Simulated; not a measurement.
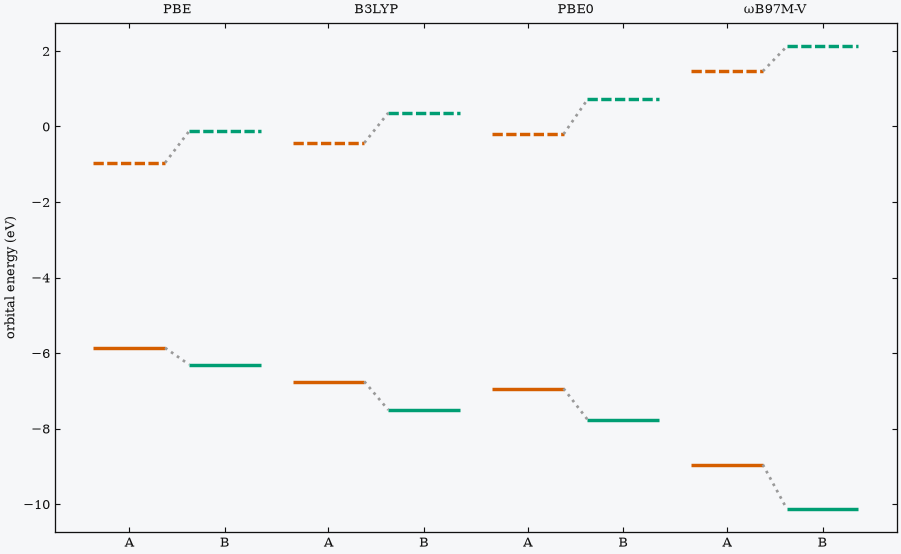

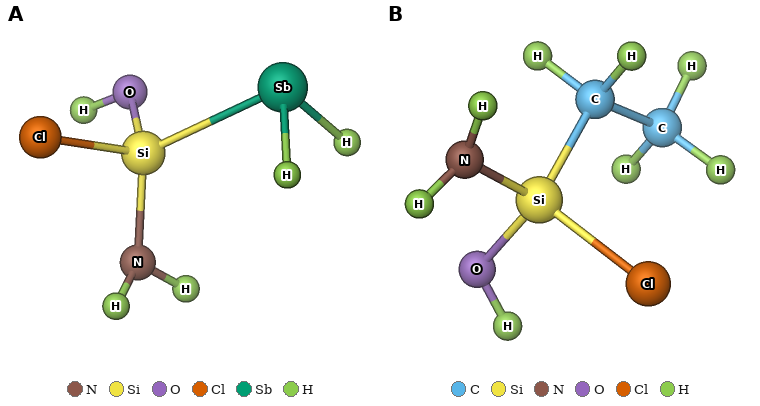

One change: A, SiSbNH₅OCl (SMILES N[Si@@](O)(Cl)[SbH2]), becomes B, C₂H₈ClNOSi (SMILES CC[Si@@](N)(O)Cl). SbH₂ on Si is replaced by C₂H₅. HOMO (solid) and LUMO (dashed) computed in def2-TZVPP at PBE0-D4/def2-TZVP geometries, both minima by their frequencies, gas phase. Empty levels above zero depend strongly on the basis.

What does the change do to HOMO and LUMO?

Answer. PBE: the HOMO falls by 0.44 eV, the LUMO rises by 0.83 eV, and the separation goes from 4.90 to 6.17 eV. B3LYP: the HOMO falls by 0.75 eV, the LUMO rises by 0.79 eV, and the separation goes from 6.32 to 7.86 eV. PBE0: the HOMO falls by 0.82 eV, the LUMO rises by 0.92 eV, and the separation goes from 6.74 to 8.48 eV. ωB97M-V: the HOMO falls by 1.17 eV, the LUMO rises by 0.66 eV, and the separation goes from 10.42 to 12.24 eV.

Do the functionals agree on the effect?

Answer. They agree on the direction for both levels; the HOMO shift lies between −1.17 and −0.44 eV and the LUMO shift between 0.66 and 0.92 eV, while the separations themselves differ by up to 6.1 eV between functionals.

Note: core potentials past krypton; spin-orbit coupling is left out, and with Sb it can shift these values; one conformer of each flexible molecule.
